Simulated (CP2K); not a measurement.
# PM3 run of SnIF2 (SMILES [F][Sn]([F])[I])

What is the energy difference between two shapes of SnIF2 at PM3? 

The calculation is run with CP2K 2026.2.

### 1 The system as given

The species is SnIF2 (4 atoms), meant as a doublet with charge 0. As SMILES, `[F][Sn]([F])[I]`. Geometry: a GFN2-xTB relaxation, a rough one for these elements and not checked as a minimum.

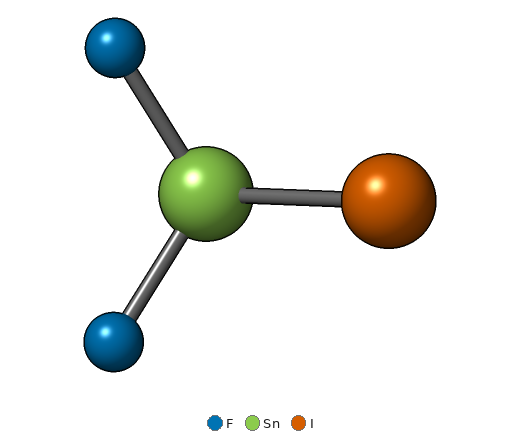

Viewed from a chosen angle; fluorine blue, tin green, iodine orange.

### 2 Energy and gradient at PM3

The input, molecule.xyz:

```xyz
4

F     -0.995710    -0.485580     1.804410
Sn     0.306820     0.384430     0.354650
F      1.894700    -0.907090    -0.249360
I     -1.205800     1.008230    -1.909700
```

The input, run.inp:

```
&GLOBAL
    PROJECT run
    RUN_TYPE ENERGY_FORCE
    PRINT_LEVEL MEDIUM
&END GLOBAL

&FORCE_EVAL
    METHOD Quickstep
    &DFT
        MULTIPLICITY 2
        LSD T
        &QS
            METHOD PM3
            EPS_DEFAULT 1.0E-10
            &SE
                &COULOMB
                    CUTOFF [angstrom] 50
                    RC_RANGE [angstrom] 0
                &END COULOMB
                &EXCHANGE
                    CUTOFF [angstrom] 50
                    RC_RANGE [angstrom] 0
                &END EXCHANGE
            &END SE
        &END QS
        ! isolated system
        &POISSON
            PERIODIC NONE
            POISSON_SOLVER ANALYTIC
        &END POISSON
        &SCF
            SCF_GUESS ATOMIC
            EPS_SCF 1.0E-07
            MAX_SCF 30
            &OT
                MINIMIZER DIIS
                PRECONDITIONER FULL_ALL
            &END OT
            &OUTER_SCF
                EPS_SCF 1.0E-07
                MAX_SCF 8
            &END OUTER_SCF
        &END SCF
        ! extra output
        &PRINT
            &MOMENTS
                PERIODIC F
                REFERENCE COM
                MAX_MOMENT 1
            &END MOMENTS
            &MO_CUBES
                NLUMO 3
                NHOMO -1
                WRITE_CUBE F
            &END MO_CUBES
            &HIRSHFELD OFF
            &END HIRSHFELD
        &END PRINT
    &END DFT
    &SUBSYS
        &CELL
            ABC 15.1 13.9 15.7
            PERIODIC NONE
        &END CELL
        &TOPOLOGY
            COORD_FILE_NAME molecule.xyz
            COORD_FILE_FORMAT XYZ
            &CENTER_COORDINATES
            &END CENTER_COORDINATES
        &END TOPOLOGY
    &END SUBSYS
    ! extra output
    &PRINT
        &FORCES ON
        &END FORCES
    &END PRINT
&END FORCE_EVAL
```

The run is started by

```console
$ OMP_NUM_THREADS=1 cp2k.psmp -i run.inp -o run.out
```

What it wrote:

```text
CP2K| version string:                                       CP2K version 2026.2
[...]
 GLOBAL| Method name                                                        CP2K
[...]
 GLOBAL| Run type                                                   ENERGY_FORCE
[...]
                             - Atoms:                                          4
[...]
                             - Spherical basis functions:                     16
[...]
 Number of electrons:                                                         13
[...]
     1 OT DIIS     0.15E+00    0.0     0.12313191       -44.5693437276 -4.46E+01
[...]
    12 OT DIIS     0.15E+00    0.0     0.00000008       -46.0581793303 -1.65E-11
  *** SCF run converged in    12 steps ***
  Core-core repulsion energy [eV]:                            977.25714815839171
  Core Hamiltonian energy [eV]:                             -2169.62532604693524
  Two-electron integral energy [eV]:                         -121.87723920671078
  Electronic energy [eV]:                                   -2230.56394565029041
  Total energy [eV]:                                        -1253.30679749189881
  Atomic reference energy [eV]:                              1248.11390856659386
  Heat of formation [kcal/mol]:                              -119.75087293556972
[...]
 SE_DIPOLE| Moment [Debye]          0.26856546      -2.66582871       0.92723752
 SE_DIPOLE| Derivative [a.u.]       0.00000000       0.00000000       0.00000000
 *** WARNING in qs_scf_post_se.F:140 :: Printing of MO cube files not ***
 *** implemented for Semi-Empirical method.                           ***
 ENERGY| Total FORCE_EVAL ( QS ) energy [hartree]            -46.058179330337097
 FORCES| Atomic forces [hartree/bohr]
 FORCES|   Atom     x               y               z               |f|
 FORCES|      1  4.51964024E-02  1.74948600E-02 -3.96437900E-02   6.26132174E-02
 FORCES|      2  1.84674463E-02 -5.79913061E-02  3.79945604E-02   7.17469496E-02
 FORCES|      3 -4.75763251E-02  3.10054447E-02  2.63008323E-02   6.25825702E-02
 FORCES|      4 -1.60875236E-02  9.49100145E-03 -2.46516028E-02   3.09287737E-02
 FORCES| Sum     1.66533454E-16  1.11022302E-16 -1.11022302E-16
 FORCES| Total atomic force                                       2.28878340E-16
[...]
```

Wall time 2.5 s (1 thread of Arm Neoverse N1, shared host); peak memory 0.14 GiB.

### 3 The distorted shape

The input, molecule.xyz:

```xyz
4

F     -1.064051    -0.548613     1.751036
Sn     0.336701     0.396505     0.293515
F      1.887739    -0.906007    -0.310627
I     -1.199912     1.021059    -1.907869
```

The input, job.inp:

```
&GLOBAL
    PROJECT_NAME job
    RUN_TYPE ENERGY_FORCE
    PRINT_LEVEL MEDIUM
&END GLOBAL

&FORCE_EVAL
    METHOD Quickstep
    &DFT
        MULTIPLICITY 2
        UNRESTRICTED_KOHN_SHAM T
        &QS
            METHOD PM3
            EPS_DEFAULT 1.0E-10
            &SE
                &COULOMB
                    CUTOFF [angstrom] 50
                    RC_RANGE [angstrom] 0
                &END COULOMB
                &EXCHANGE
                    CUTOFF [angstrom] 50
                    RC_RANGE [angstrom] 0
                &END EXCHANGE
            &END SE
        &END QS
        &POISSON
            PERIODIC NONE
            POISSON_SOLVER ANALYTIC
        &END POISSON
        &SCF
            SCF_GUESS ATOMIC
            EPS_SCF 1.0E-07
            MAX_SCF 30
            &OT
                MINIMIZER DIIS
                PRECONDITIONER FULL_ALL
            &END OT
            &OUTER_SCF
                EPS_SCF 1.0E-07
                MAX_SCF 8
            &END OUTER_SCF
        &END SCF
        &PRINT
            &MOMENTS
                PERIODIC F
                REFERENCE COM
                MAX_MOMENT 1
            &END MOMENTS
            &MO_CUBES
                NLUMO 3
                NHOMO -1
                WRITE_CUBE F
            &END MO_CUBES
            &HIRSHFELD OFF
            &END HIRSHFELD
        &END PRINT
    &END DFT
    &SUBSYS
        &CELL
            ABC 15.1 13.9 15.7
            PERIODIC NONE
        &END CELL
        &TOPOLOGY
            COORD_FILE_NAME molecule.xyz
            COORD_FILE_FORMAT XYZ
            &CENTER_COORDINATES
            &END CENTER_COORDINATES
        &END TOPOLOGY
    &END SUBSYS
    &PRINT
        &FORCES ON
        &END FORCES
    &END PRINT
&END FORCE_EVAL
```

The run is started by

```console
$ OMP_NUM_THREADS=1 cp2k.psmp -i job.inp -o job.out
```

What it wrote:

```text
CP2K| version string:                                       CP2K version 2026.2
[...]
 GLOBAL| Method name                                                        CP2K
[...]
 GLOBAL| Run type                                                   ENERGY_FORCE
[...]
                             - Atoms:                                          4
[...]
                             - Spherical basis functions:                     16
[...]
 Number of electrons:                                                         13
[...]
     1 OT DIIS     0.15E+00    0.0     0.12469456       -44.5747768611 -4.46E+01
[...]
    29 OT DIIS     0.15E+00    0.0     0.00000009       -46.0464208160 -3.55E-12
  *** SCF run converged in    29 steps ***
  Core-core repulsion energy [eV]:                            974.62207122046698
  Core Hamiltonian energy [eV]:                             -2170.03031337773609
  Two-electron integral energy [eV]:                         -115.15717977676398
  Electronic energy [eV]:                                   -2227.60890326611798
  Total energy [eV]:                                        -1252.98683204565100
  Atomic reference energy [eV]:                              1248.11390856659386
  Heat of formation [kcal/mol]:                              -112.37229387321344
[...]
 SE_DIPOLE| Moment [Debye]         -0.21739440      -2.93379412       1.26424270
 SE_DIPOLE| Derivative [a.u.]       0.00000000       0.00000000       0.00000000
 *** WARNING in qs_scf_post_se.F:140 :: Printing of MO cube files not ***
 *** implemented for Semi-Empirical method.                           ***
 ENERGY| Total FORCE_EVAL ( QS ) energy [hartree]            -46.046420816035386
 FORCES| Atomic forces [hartree/bohr]
 FORCES|   Atom     x               y               z               |f|
 FORCES|      1  4.71008472E-02  2.02301431E-02 -3.97578449E-02   6.48724497E-02
 FORCES|      2  1.99699151E-02 -6.32169943E-02  4.46897618E-02   7.99522401E-02
 FORCES|      3 -4.60618497E-02  3.13347085E-02  2.57340423E-02   6.13661053E-02
 FORCES|      4 -2.10089127E-02  1.16521428E-02 -3.06659592E-02   3.89557171E-02
 FORCES| Sum    -5.55111512E-17  2.22044605E-16  5.55111512E-17
 FORCES| Total atomic force                                       2.35513869E-16
[...]
```

It took 1.5 s on 1 thread of Arm Neoverse N1, shared host; peak memory 0.14 GiB.

### 4 What came out

At PM3:

| quantity | value |
| --- | --- |
| first shape: total energy | -46.05818 Eh |
| first shape: dipole moment | 2.84 D |
| first shape: heat of formation at this unrelaxed shape | -119.8 kcal/mol |
| first shape: largest force on an atom | 3.689 eV/Å |
| distorted shape: total energy | -46.04642 Eh |
| distorted shape: dipole moment | 3.20 D |
| distorted shape: heat of formation at this unrelaxed shape | -112.4 kcal/mol |
| distorted shape: largest force on an atom | 4.111 eV/Å |
| energy change with the atoms displaced | 0.320 eV |

In words: With the atoms displaced the energy rises by 0.32 eV (30.9 kJ/mol). The first shape isn't relaxed at this level, so the change isn't measured from a minimum. The largest force (first shape) is 3.69 eV/Å: the shape isn't a stationary point for this species at this level. Mulliken charges (first shape) run from -0.46 on F1 to +0.90 on Sn2.
